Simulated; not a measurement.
# H4Mg2: levels of theory

The task, for H4Mg2: compare levels of theory; the runs are relaxing the atoms and single point.

Method: DFT PBE0, Gaussian basis def2-tzvpp, and further levels as typed in the inputs.

## 1. The system as given

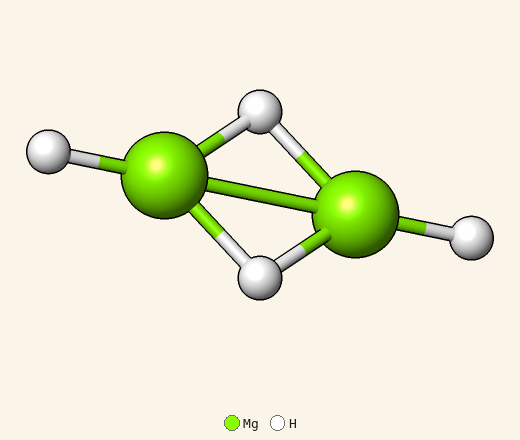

Start, viewed from a chosen angle; magnesium green, hydrogen white.

Coordinates:

```xyz
6

Mg    0.0000    0.0000   -1.4000
Mg    0.0000    0.0000    1.4000
H     1.2400    0.0000    0.0000
H    -1.2400    0.0000    0.0000
H     0.0000    0.0000   -3.1000
H     0.0000    0.0000    3.1000
```

## 2. Relaxing the atoms: H4Mg2

The input, input.yaml:

```yaml
crystal:
  periodic: [false, false, false]
  atoms:
    - { symbol: Mg, position_ang: [0.0, 0.0, -1.4] }
    - { symbol: Mg, position_ang: [0.0, 0.0, 1.4] }
    - { symbol: H, position_ang: [1.24, 0.0, 0.0] }
    - { symbol: H, position_ang: [-1.24, 0.0, 0.0] }
    - { symbol: H, position_ang: [0.0, 0.0, -3.1] }
    - { symbol: H, position_ang: [0.0, 0.0, 3.1] }
basis:
  gaussian: { orbitals: def2-tzvpp }
hamiltonian:
  xc: pbe0
relax:
  f_tol: 0.002
output:
  orbitals: {}
```

Run with:

```
dft run input.yaml --threads 2 --pin off --max-ram 8192MiB --backend cpu --events-out ev --progress --plain --runs-dir out
```

Output:

```text
Warning: RAYON_NUM_THREADS=2 ignored (pool sized by the plan → 2); use --threads N
The last accepted step is kept in <dir> (removed where the run ends without a failure and the disk answers)
Engine: dft, x86_64-unknown-linux-gnu
Functional definition: PBE0
  parameter a = 0.25
  parameter kappa = 0.804
  parameter beta = 0.06672455060314922
  exchange = (1 - a)*pbe_x(kappa = kappa, mu = beta*pi^2/3) + a*exact_x
  correlation = pbe_c(beta = beta)
812 factors; their error is unknown
mean field evaluation 1: about -10946.1391 eV, gradient 1.5e1 eV
mean field evaluation 2: about -10946.9116 eV, gradient 6.4e0 eV
mean field evaluation 4: about -10947.0496 eV, gradient 9.9e-2 eV
mean field evaluation 8: about -10947.0920 eV, gradient 6.4e-4 eV
mean field -10947.09200252 eV, -402.2982108872 hartree, gradient 9.6e-6 eV, S^2 0.000000; 0 other end points of the search recorded, 0 dependent functions left out
the calculation of the forces begins
reference -10947.09204612 eV, -402.2982124893 hartree; 14, 14 occupied and 106, 106 virtual orbitals, 812 factors
relax step   1: F+E_penalty+E_count = -10947.09200252 eV  Δ(F+E_penalty+E_count) = +0.000e0 eV  max|allowed force component| = 1.520e-1 eV/Å  Δτ_max = 0.0000 Å  (22 SCF iters, accepted)
these checks for a lower state are left out or cut short: starts, cluster_reference, orbital_swaps, neighbouring_geometries, increment
812 factors; their error is unknown
mean field evaluation 16: about -10947.0790 eV, gradient 8.2e-2 eV
mean field -10947.07901054 eV, -402.2977334407 hartree, gradient 6.7e-6 eV, S^2 0.000000; 0 other end points of the search recorded, 0 dependent functions left out
the calculation of the forces begins
reference -10947.07905439 eV, -402.2977350522 hartree; 14, 14 occupied and 106, 106 virtual orbitals, 812 factors
relax step   2: F+E_penalty+E_count = -10947.07901054 eV  Δ(F+E_penalty+E_count) = +1.299e-2 eV  max|allowed force component| = 2.487e-1 eV/Å  Δτ_max = 0.0733 Å  (24 SCF iters, rejected (line search))
these checks for a lower state are left out or cut short: starts, cluster_reference, orbital_swaps, neighbouring_geometries, increment
812 factors; their error is unknown
mean field -10947.09656896 eV, -402.2983787006 hartree, gradient 5.5e-6 eV, S^2 0.000000; 0 other end points of the search recorded, 0 dependent functions left out
the calculation of the forces begins
reference -10947.09661265 eV, -402.2983803062 hartree; 14, 14 occupied and 106, 106 virtual orbitals, 812 factors
relax step   3: F+E_penalty+E_count = -10947.09656896 eV  Δ(F+E_penalty+E_count) = -4.566e-3 eV  max|allowed force component| = 3.938e-2 eV/Å  Δτ_max = 0.0276 Å  (25 SCF iters, accepted)
these checks for a lower state are left out or cut short: starts, cluster_reference, orbital_swaps, neighbouring_geometries, increment
812 factors; their error is unknown
mean field evaluation 32: about -10947.0964 eV, gradient 8.3e-2 eV
mean field -10947.09637115 eV, -402.2983714312 hartree, gradient 5.5e-6 eV, S^2 0.000000; 0 other end points of the search recorded, 0 dependent functions left out
the calculation of the forces begins
reference -10947.09641483 eV, -402.2983730365 hartree; 14, 14 occupied and 106, 106 virtual orbitals, 812 factors
relax step   4: F+E_penalty+E_count = -10947.09637115 eV  Δ(F+E_penalty+E_count) = +1.978e-4 eV  max|allowed force component| = 7.581e-2 eV/Å  Δτ_max = 0.0060 Å  (25 SCF iters, rejected (line search))
these checks for a lower state are left out or cut short: starts, cluster_reference, orbital_swaps, neighbouring_geometries, increment
812 factors; their error is unknown
mean field -10947.09669571 eV, -402.2983833585 hartree, gradient 1.6e-5 eV, S^2 0.000000; 0 other end points of the search recorded, 0 dependent functions left out
the calculation of the forces begins
reference -10947.09673939 eV, -402.2983849640 hartree; 14, 14 occupied and 106, 106 virtual orbitals, 812 factors
relax step   5: F+E_penalty+E_count = -10947.09669571 eV  Δ(F+E_penalty+E_count) = -1.268e-4 eV  max|allowed force component| = 3.581e-3 eV/Å  Δτ_max = 0.0029 Å  (19 SCF iters, accepted)
these checks for a lower state are left out or cut short: starts, cluster_reference, orbital_swaps, neighbouring_geometries, increment
812 factors; their error is unknown
mean field -10947.09666968 eV, -402.2983824019 hartree, gradient 3.6e-6 eV, S^2 0.000000; 0 other end points of the search recorded, 0 dependent functions left out
the calculation of the forces begins
reference -10947.09671336 eV, -402.2983840074 hartree; 14, 14 occupied and 106, 106 virtual orbitals, 812 factors
relax step   6: F+E_penalty+E_count = -10947.09666968 eV  Δ(F+E_penalty+E_count) = +2.603e-5 eV  max|allowed force component| = 1.799e-2 eV/Å  Δτ_max = 0.0025 Å  (19 SCF iters, rejected (line search))
these checks for a lower state are left out or cut short: starts, cluster_reference, orbital_swaps, neighbouring_geometries, increment
812 factors; their error is unknown
mean field -10947.09670041 eV, -402.2983835313 hartree, gradient 6.6e-5 eV, S^2 0.000000; 0 other end points of the search recorded, 0 dependent functions left out
the calculation of the forces begins
reference -10947.09674409 eV, -402.2983851367 hartree; 14, 14 occupied and 106, 106 virtual orbitals, 812 factors
relax step   7: F+E_penalty+E_count = -10947.09670041 eV  Δ(F+E_penalty+E_count) = -4.700e-6 eV  max|allowed force component| = 1.009e-4 eV/Å  Δτ_max = 0.0009 Å  (16 SCF iters, accepted)
812 factors; their error is unknown
mean field evaluation 64: about -10947.0529 eV, gradient 1.7e-2 eV
mean field -10947.09670041 eV, -402.2983835313 hartree, gradient 6.6e-5 eV, S^2 0.000000; 1 other end points of the search recorded, 0 dependent functions left out
the calculation of the forces begins
reference -10947.09674409 eV, -402.2983851367 hartree; 14, 14 occupied and 106, 106 virtual orbitals, 812 factors
Total energy: -10947.09674409 eV, -402.2983851367 hartree
Atom 0 at    -0.000000    -0.000000    -1.389679 Å, force     0.000000     0.000000    -0.000027 eV/Å
Atom 1 at     0.000000     0.000000     1.389679 Å, force     0.000000     0.000000     0.000027 eV/Å
Atom 2 at     1.267438    -0.000000    -0.000000 Å, force    -0.000027    -0.000000     0.000000 eV/Å
Atom 3 at    -1.267438    -0.000000     0.000000 Å, force     0.000027    -0.000000    -0.000000 eV/Å
Atom 4 at     0.000000    -0.000000    -3.089176 Å, force    -0.000000    -0.000000    -0.000101 eV/Å
Atom 5 at    -0.000000    -0.000000     3.089176 Å, force    -0.000000    -0.000000     0.000101 eV/Å
Dipole moment:    -0.000000    -0.000000    -0.000000 e Å
```

It took 12 s on 2 threads of Intel Xeon Platinum 8259CL at 2.50GHz (Skylake/Cascade Lake), shared host; peak memory 0.21 GiB.

Relaxation path:

| step | energy from step 1 (eV) | largest force component (eV/Å) |
| --- | --- | --- |
| 1 | 0.0000 | 0.1520 |
| 2 | 0.0130 | 0.2487 |
| 3 | -0.0046 | 0.0394 |
| 4 | -0.0044 | 0.0758 |
| 5 | -0.0047 | 0.0036 |
| 6 | -0.0047 | 0.0180 |
| 7 | -0.0047 | 0.0001 |

Step 1 is the start. Steps 2, 4, 6 were tried and not accepted.

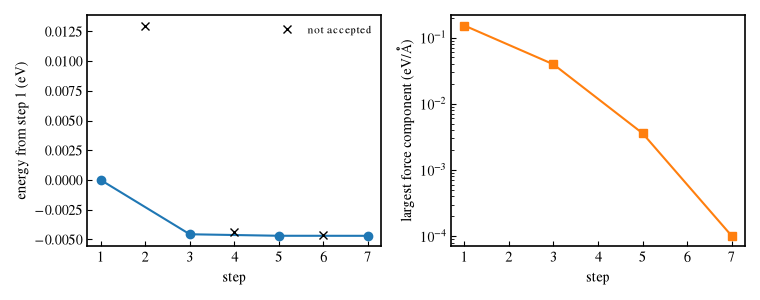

Energy and largest force along the relaxation.

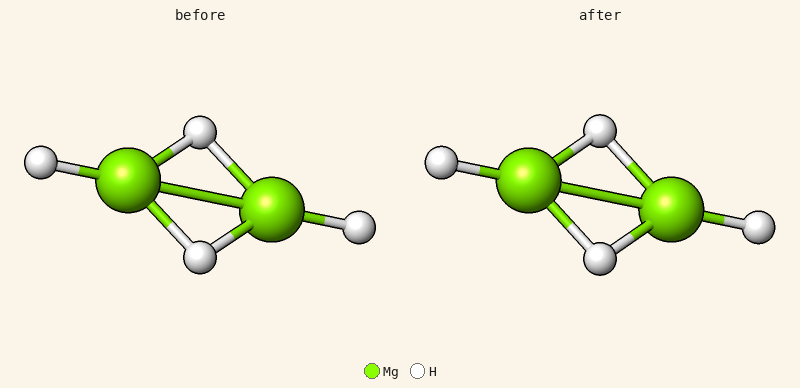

The structure before (left) and after (right) the relaxation, drawn at the same scale. The change is too small to see at this scale.

Before: Bond lengths: Mg1–Mg2 2.800 Å, Mg1–H3 1.870 Å, Mg2–H3 1.870 Å, Mg1–H4 1.870 Å, Mg2–H4 1.870 Å, Mg1–H5 1.700 Å, Mg2–H6 1.700 Å. Angles: Mg1–Mg2–H3 41.5°, Mg1–Mg2–H4 41.5°, Mg1–Mg2–H6 180.0°, H3–Mg2–H4 83.1°, H3–Mg2–H6 138.5°, H4–Mg2–H6 138.5°, Mg2–Mg1–H3 41.5°, Mg2–Mg1–H4 41.5°, Mg2–Mg1–H5 180.0°, H3–Mg1–H4 83.1°, H3–Mg1–H5 138.5°, H4–Mg1–H5 138.5°, Mg1–H3–Mg2 96.9°, Mg1–H4–Mg2 96.9°.

After: Bond lengths: Mg1–Mg2 2.779 Å, Mg1–H3 1.881 Å, Mg2–H3 1.881 Å, Mg1–H4 1.881 Å, Mg2–H4 1.881 Å, Mg1–H5 1.699 Å, Mg2–H6 1.699 Å. Angles: Mg1–Mg2–H3 42.4°, Mg1–Mg2–H4 42.4°, Mg1–Mg2–H6 180.0°, H3–Mg2–H4 84.7°, H3–Mg2–H6 137.6°, H4–Mg2–H6 137.6°, Mg2–Mg1–H3 42.4°, Mg2–Mg1–H4 42.4°, Mg2–Mg1–H5 180.0°, H3–Mg1–H4 84.7°, H3–Mg1–H5 137.6°, H4–Mg1–H5 137.6°, Mg1–H3–Mg2 95.3°, Mg1–H4–Mg2 95.3°.

## 3. Single point: LDA, Gaussian basis aug-cc-pvqz

It takes the final geometry of step 2.

The input, input.yaml:

```yaml
crystal:
  periodic: [false, false, false]
  atoms:
    - { symbol: Mg, position_ang: [0.0, 0.0, -1.38967865] }
    - { symbol: Mg, position_ang: [0.0, 0.0, 1.38967865] }
    - { symbol: H, position_ang: [1.26743782, 0.0, 0.0] }
    - { symbol: H, position_ang: [-1.26743782, 0.0, 0.0] }
    - { symbol: H, position_ang: [0.0, 0.0, -3.08917644] }
    - { symbol: H, position_ang: [0.0, 0.0, 3.08917644] }
basis:
  gaussian: { orbitals: aug-cc-pvqz }
hamiltonian:
  xc: lda
```

Run with:

```
dft run input.yaml --threads 2 --pin off --max-ram 8192MiB --backend cpu --events-out ev --progress --plain --runs-dir out
```

Output:

```text
Warning: RAYON_NUM_THREADS=2 ignored (pool sized by the plan → 2); use --threads N
Engine: dft, x86_64-unknown-linux-gnu
Functional definition: SPW92
  exchange = slater_x
  correlation = pw_c
1034 factors; their error is unknown
mean field evaluation 1: about -10897.9819 eV, gradient 2.4e1 eV
mean field evaluation 2: about -10898.9717 eV, gradient 1.7e1 eV
mean field evaluation 4: about -10900.4382 eV, gradient 3.4e-1 eV
mean field evaluation 8: about -10900.4013 eV, gradient 5.2e-3 eV
mean field -10900.40131349 eV, -400.5823597134 hartree, gradient 1.5e-5 eV, S^2 0.000000; 0 other end points of the search recorded, 0 dependent functions left out
reference -10900.40137039 eV, -400.5823618042 hartree; 14, 14 occupied and 338, 338 virtual orbitals, 1034 factors
Total energy: -10900.40137039 eV, -400.5823618042 hartree
```

Wall time 3.4 s (2 threads of Intel Xeon Platinum 8259CL at 2.50GHz (Skylake/Cascade Lake), shared host); peak memory 0.51 GiB.

## 4. Single point: PBEsol, Gaussian basis aug-cc-pvqz

It takes the final geometry of step 2.

input.yaml, as its differences from that of step 3:

```diff
@@ -12,2 +12,2 @@
 hamiltonian:
-  xc: lda
+  xc: pbesol
```

Run with:

```
dft run input.yaml --threads 2 --pin off --max-ram 8192MiB --backend cpu --events-out ev --progress --plain --runs-dir out
```

Output:

```text
Warning: RAYON_NUM_THREADS=2 ignored (pool sized by the plan → 2); use --threads N
Engine: dft, x86_64-unknown-linux-gnu
Functional definition: PBEsol
  exchange = pbesol_x
  correlation = pbesol_c
1034 factors; their error is unknown
mean field evaluation 1: about -10919.2759 eV, gradient 2.4e1 eV
mean field evaluation 2: about -10920.3364 eV, gradient 1.6e1 eV
mean field evaluation 4: about -10921.6727 eV, gradient 3.4e-1 eV
mean field evaluation 8: about -10921.6358 eV, gradient 5.0e-3 eV
mean field -10921.63583252 eV, -401.3627138945 hartree, gradient 1.3e-5 eV, S^2 0.000000; 0 other end points of the search recorded, 0 dependent functions left out
reference -10921.63589171 eV, -401.3627160698 hartree; 14, 14 occupied and 338, 338 virtual orbitals, 1034 factors
Total energy: -10921.63589171 eV, -401.3627160698 hartree
```

Wall time 5 s (2 threads of Intel Xeon Platinum 8259CL at 2.50GHz (Skylake/Cascade Lake), shared host); peak memory 0.51 GiB.

## 5. Single point: PBE, Gaussian basis aug-cc-pvqz

It takes the final geometry of step 2.

input.yaml, as its differences from that of step 4:

```diff
@@ -12,2 +12,2 @@
 hamiltonian:
-  xc: pbesol
+  xc: pbe
```

Run with:

```
dft run input.yaml --threads 2 --pin off --max-ram 8192MiB --backend cpu --events-out ev --progress --plain --runs-dir out
```

Output:

```text
Warning: RAYON_NUM_THREADS=2 ignored (pool sized by the plan → 2); use --threads N
Engine: dft, x86_64-unknown-linux-gnu
Functional definition: PBE
  parameter kappa = 0.804
  parameter beta = 0.06672455060314922
  exchange = pbe_x(kappa = kappa, mu = beta*pi^2/3)
  correlation = pbe_c(beta = beta)
1034 factors; their error is unknown
mean field evaluation 1: about -10943.7764 eV, gradient 2.5e1 eV
mean field evaluation 2: about -10944.7966 eV, gradient 1.7e1 eV
mean field evaluation 4: about -10946.3813 eV, gradient 4.0e-1 eV
mean field evaluation 8: about -10946.3444 eV, gradient 5.3e-3 eV
mean field -10946.34444184 eV, -402.2707385390 hartree, gradient 9.8e-6 eV, S^2 0.000000; 0 other end points of the search recorded, 0 dependent functions left out
reference -10946.34450149 eV, -402.2707407310 hartree; 14, 14 occupied and 338, 338 virtual orbitals, 1034 factors
Total energy: -10946.34450149 eV, -402.2707407310 hartree
```

Run time: 4.9 s. Hardware: 2 threads of Intel Xeon Platinum 8259CL at 2.50GHz (Skylake/Cascade Lake), shared host; peak memory 0.51 GiB.

## 6. Single point: r2SCAN, Gaussian basis aug-cc-pvqz

It takes the final geometry of step 2.

input.yaml, as its differences from that of step 5:

```diff
@@ -12,2 +12,2 @@
 hamiltonian:
-  xc: pbe
+  xc: r2scan
```

Run with:

```
dft run input.yaml --threads 2 --pin off --max-ram 8192MiB --backend cpu --events-out ev --progress --plain --runs-dir out
```

Output:

```text
Warning: RAYON_NUM_THREADS=2 ignored (pool sized by the plan → 2); use --threads N
Engine: dft, x86_64-unknown-linux-gnu
Functional definition: r2SCAN
  parameter k0 = 0.174
  parameter k1 = 0.065
  parameter a1 = 4.9479
  exchange = r2scan_x(k0 = k0, k1 = k1, a1 = a1)
  correlation = r2scan_c
1034 factors; their error is unknown
mean field evaluation 1: about -10950.3454 eV, gradient 2.0e1 eV
mean field evaluation 2: about -10951.4792 eV, gradient 1.1e1 eV
mean field evaluation 4: about -10952.0509 eV, gradient 1.7e-1 eV
mean field evaluation 8: about -10952.0144 eV, gradient 1.4e-1 eV
mean field -10952.01436971 eV, -402.4791045450 hartree, gradient 5.8e-5 eV, S^2 0.000000; 0 other end points of the search recorded, 0 dependent functions left out
reference -10952.01438918 eV, -402.4791052604 hartree; 14, 14 occupied and 338, 338 virtual orbitals, 1034 factors
Total energy: -10952.01438918 eV, -402.4791052604 hartree
```

It took 8.2 s on 2 threads of Intel Xeon Platinum 8259CL at 2.50GHz (Skylake/Cascade Lake), shared host; peak memory 0.53 GiB.

## 7. Single point: HSE06, Gaussian basis aug-cc-pvqz

It takes the final geometry of step 2.

input.yaml, as its differences from that of step 6:

```diff
@@ -12,2 +12,2 @@
 hamiltonian:
-  xc: r2scan
+  xc: hse06
```

Run with:

```
dft run input.yaml --threads 2 --pin off --max-ram 8192MiB --backend cpu --events-out ev --progress --plain --runs-dir out
```

Output:

```text
Warning: RAYON_NUM_THREADS=2 ignored (pool sized by the plan → 2); use --threads N
Engine: dft, x86_64-unknown-linux-gnu
Functional definition: HSE06
  parameter a = 0.25
  parameter omega = 0.11/bohr
  exchange = pbe_x - a*pbe_x_sr(omega) + a*exact_x_sr(omega)
  correlation = pbe_c
1048 factors; their error is unknown
135 factors; integrals over basis functions are off by at most 2.8e-5 eV
mean field evaluation 1: about -10945.9344 eV, gradient 1.7e1 eV
mean field evaluation 2: about -10946.8913 eV, gradient 7.9e0 eV
mean field evaluation 4: about -10947.1789 eV, gradient 1.2e-1 eV
mean field evaluation 8: about -10947.2270 eV, gradient 1.3e-2 eV
mean field -10947.22695921 eV, -402.3031704540 hartree, gradient 8.0e-6 eV, S^2 0.000000; 0 other end points of the search recorded, 0 dependent functions left out
reference -10947.22701607 eV, -402.3031725437 hartree; 14, 14 occupied and 338, 338 virtual orbitals, 1048 factors
Total energy: -10947.22701607 eV, -402.3031725437 hartree
```

It took 7.3 s on 2 threads of Intel Xeon Platinum 8259CL at 2.50GHz (Skylake/Cascade Lake), shared host; peak memory 0.79 GiB.

## 8. Single point: PBE0, Gaussian basis aug-cc-pvqz

It takes the final geometry of step 2.

input.yaml, as its differences from that of step 7:

```diff
@@ -12,2 +12,2 @@
 hamiltonian:
-  xc: hse06
+  xc: pbe0
```

Run with:

```
dft run input.yaml --threads 2 --pin off --max-ram 8192MiB --backend cpu --events-out ev --progress --plain --runs-dir out
```

Output:

```text
Warning: RAYON_NUM_THREADS=2 ignored (pool sized by the plan → 2); use --threads N
Engine: dft, x86_64-unknown-linux-gnu
Functional definition: PBE0
  parameter a = 0.25
  parameter kappa = 0.804
  parameter beta = 0.06672455060314922
  exchange = (1 - a)*pbe_x(kappa = kappa, mu = beta*pi^2/3) + a*exact_x
  correlation = pbe_c(beta = beta)
1048 factors; their error is unknown
mean field evaluation 1: about -10946.5397 eV, gradient 1.6e1 eV
mean field evaluation 2: about -10947.3694 eV, gradient 6.0e0 eV
mean field evaluation 4: about -10947.5122 eV, gradient 9.6e-2 eV
mean field evaluation 8: about -10947.5601 eV, gradient 3.2e-4 eV
mean field -10947.56012223 eV, -402.3154139694 hartree, gradient 6.5e-5 eV, S^2 0.000000; 0 other end points of the search recorded, 0 dependent functions left out
reference -10947.56016535 eV, -402.3154155538 hartree; 14, 14 occupied and 338, 338 virtual orbitals, 1048 factors
Total energy: -10947.56016535 eV, -402.3154155538 hartree
```

Run time: 6.9 s. Hardware: 2 threads of Intel Xeon Platinum 8259CL at 2.50GHz (Skylake/Cascade Lake), shared host; peak memory 0.73 GiB.

## 9. Single point: Hartree-Fock, Gaussian basis aug-cc-pvqz

It takes the final geometry of step 2.

input.yaml, as its differences from that of step 8:

```diff
@@ -12,2 +12,2 @@
 hamiltonian:
-  xc: pbe0
+  xc: hf
```

Run with:

```
dft run input.yaml --threads 2 --pin off --max-ram 8192MiB --backend cpu --events-out ev --progress --plain --runs-dir out
```

Output:

```text
Warning: RAYON_NUM_THREADS=2 ignored (pool sized by the plan → 2); use --threads N
Engine: dft, x86_64-unknown-linux-gnu
Functional definition: HF
  exchange = exact_x
  correlation = 0
1268 factors; their error is unknown
mean field evaluation 1: about -10924.8698 eV, gradient 1.1e1 eV
mean field evaluation 2: about -10925.7343 eV, gradient 3.2e0 eV
mean field evaluation 4: about -10925.8170 eV, gradient 7.4e-2 eV
mean field evaluation 8: about -10925.1723 eV, gradient 1.2e1 eV
mean field -10926.12134515 eV, -401.5275534430 hartree, gradient 2.3e-5 eV, S^2 0.000000; 0 other end points of the search recorded, 0 dependent functions left out
reference -10926.12134515 eV, -401.5275534430 hartree; 14, 14 occupied and 338, 338 virtual orbitals, 1268 factors
Total energy: -10926.12134515 eV, -401.5275534430 hartree
```

It took 3.4 s on 2 threads of Intel Xeon Platinum 8259CL at 2.50GHz (Skylake/Cascade Lake), shared host; peak memory 0.7 GiB.

## 10. Single point: CCSD_T on Hartree-Fock, Gaussian basis cc-pvdz

It takes the final geometry of step 2.

input.yaml, as its differences from that of step 9:

```diff
@@ -10,4 +10,6 @@
 basis:
-  gaussian: { orbitals: aug-cc-pvqz }
+  gaussian: { orbitals: cc-pvdz }
 hamiltonian:
   xc: hf
+correlation:
+  method: ccsd_t
```

Run with:

```
dft run input.yaml --threads 2 --pin off --max-ram 8192MiB --backend cpu --events-out ev --progress --plain --runs-dir out
```

Output:

```text
Warning: RAYON_NUM_THREADS=2 ignored (pool sized by the plan → 2); use --threads N
Engine: dft, x86_64-unknown-linux-gnu
Functional definition: HF
  exchange = exact_x
  correlation = 0
496 factors; integrals over basis functions are off by at most 1.1e-3 eV
mean field evaluation 1: about -10924.6343 eV, gradient 1.0e1 eV
mean field evaluation 2: about -10924.7069 eV, gradient 1.0e1 eV
mean field evaluation 4: about -10925.5097 eV, gradient 2.5e-1 eV
mean field evaluation 8: about -10925.5098 eV, gradient 6.7e-4 eV
mean field evaluation 16: about -10925.5098 eV, gradient 2.2e-6 eV
mean field -10925.50976994 eV, -401.5050784688 hartree, gradient 2.2e-6 eV, S^2 0.000000; 0 other end points of the search recorded, 0 dependent functions left out
2 core orbitals not correlated: weight in the atoms' cores, before any rotation towards them, 1.000 or more for the frozen orbitals, at most 0.000 for the correlated occupied ones
reference -10925.50976994 eV, -401.5050784688 hartree; 12, 12 occupied and 42, 42 virtual orbitals, 496 factors
second order -2.92959792 eV of doubles, -0.00000000 eV of singles
cycle   1  -3.54774088 eV  change   -6.2e-1 eV  update   6.2e-2
cycle   2  -3.80512572 eV  change   -2.6e-1 eV  update   2.2e-2
cycle   3  -3.80912401 eV  change   -4.0e-3 eV  update   5.5e-3
cycle   4  -3.80907643 eV  change    4.8e-5 eV  update   1.9e-3
cycle   5  -3.80898597 eV  change    9.0e-5 eV  update   5.1e-4
cycle   6  -3.80885965 eV  change    1.3e-4 eV  update   1.7e-4
cycle   7  -3.80883624 eV  change    2.3e-5 eV  update   5.0e-5
cycle   8  -3.80885362 eV  change   -1.7e-5 eV  update   1.4e-5
perturbative tasks: 0 of 560
perturbative tasks: 64 of 560
perturbative tasks: 128 of 560
perturbative tasks: 192 of 560
perturbative tasks: 256 of 560
perturbative tasks: 320 of 560
perturbative tasks: 384 of 560
perturbative tasks: 448 of 560
perturbative tasks: 512 of 560
perturbative correction -0.04088474 eV, -0.0015024865 hartree
Total energy: -10929.35950830 eV, -401.6465537441 hartree
```

It took 0.86 s on 2 threads of Intel Xeon Platinum 8259CL at 2.50GHz (Skylake/Cascade Lake), shared host; peak memory 0.14 GiB.

[end of part 1 of 2]
